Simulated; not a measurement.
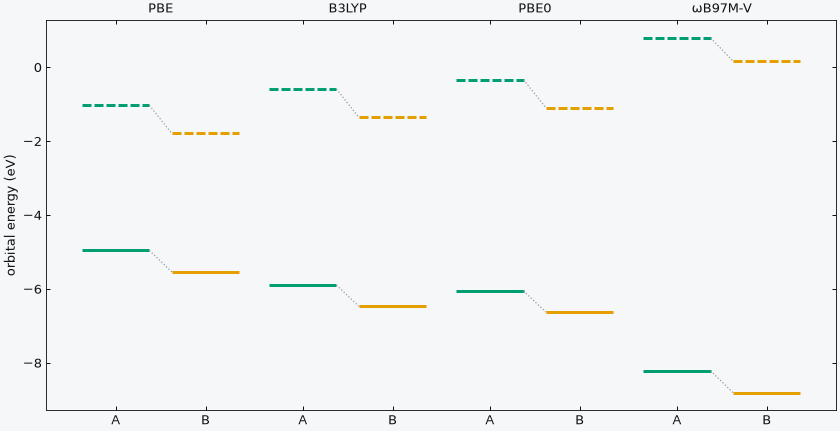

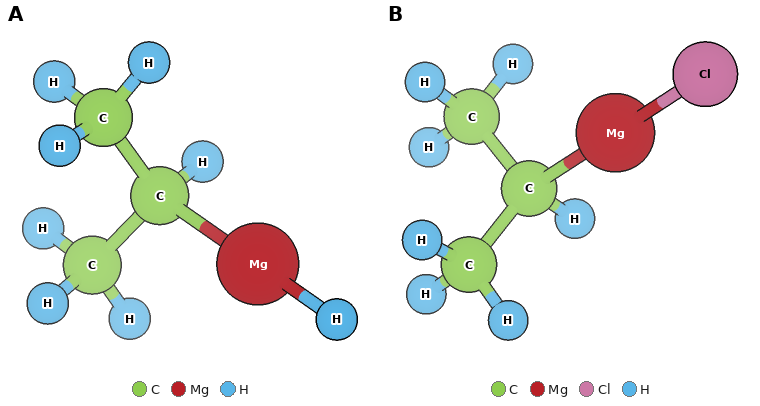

One change: A, C₃H₈Mg (SMILES C[CH](C)[MgH]), becomes B, C₃H₇ClMg (SMILES C[CH](C)[Mg][Cl]). H on Mg is replaced by Cl. HOMO (solid) and LUMO (dashed) computed in def2-TZVPP at PBE0-D4/def2-TZVP geometries, both minima by their frequencies, gas phase. Empty levels above zero depend strongly on the basis.

**What does the change do to HOMO and LUMO?**

PBE: the HOMO falls by 0.58 eV, the LUMO falls by 0.76 eV, and the separation goes from 3.93 to 3.75 eV. B3LYP: the HOMO falls by 0.58 eV, the LUMO falls by 0.77 eV, and the separation goes from 5.30 to 5.11 eV. PBE0: the HOMO falls by 0.58 eV, the LUMO falls by 0.76 eV, and the separation goes from 5.71 to 5.53 eV. ωB97M-V: the HOMO falls by 0.59 eV, the LUMO falls by 0.63 eV, and the separation goes from 9.01 to 8.97 eV.

**Do the functionals agree on the effect?**

They agree on the direction for both levels; the HOMO shift lies between −0.59 and −0.58 eV and the LUMO shift between −0.77 and −0.63 eV, while the separations themselves differ by up to 5.2 eV between functionals.

Note: one conformer of each flexible molecule.
